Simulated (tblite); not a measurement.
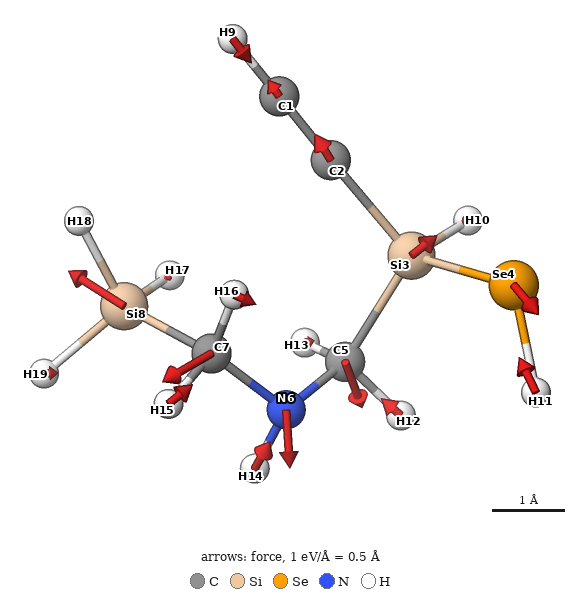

Starting geometry of C₄H₁₁NSeSi₂ with the computed forces as red arrows. Style: ball-and-stick. Shown at a tilt.

Level of theory: tblite 0.8.0, GFN2-xTB geometry optimisation, gas phase. 

Question: What follows when this structure is relaxed?

Answer: It isn't relaxed: the largest force vector, on Si8, is 2.04 eV/Å. The final displacements have little in common with the starting forces (cosine between the two patterns 0.12). Over 133 geometry steps the energy falls by 16.4 kcal/mol. The atom that moves furthest after the best rigid fit is H11 (1.74 Å). Largest moves by element: H 1.74 Å, Se 0.71 Å, C 0.64 Å, Si 0.35 Å, N 0.22 Å. Among the contacts that change: Se4–H11 1.530 → 1.443 Å, Si3–C5 1.846 → 1.921 Å, C7–Si8 1.855 → 1.919 Å, C5–H12 1.128 → 1.091 Å. Bond angles that change, for instance: Si3–Se4–H11 110.9° → 89.2°, Se4–Si3–C5 114.4° → 102.6°, N6–C7–H16 116.3° → 107.3°. Among other motions, groups turn about C7–Si8 by about 45°, Si3–Se4 by about 30°, Si3–C5 by about 30°. The run took 2.4 s on 1 thread of Arm Neoverse N1, on a shared host.
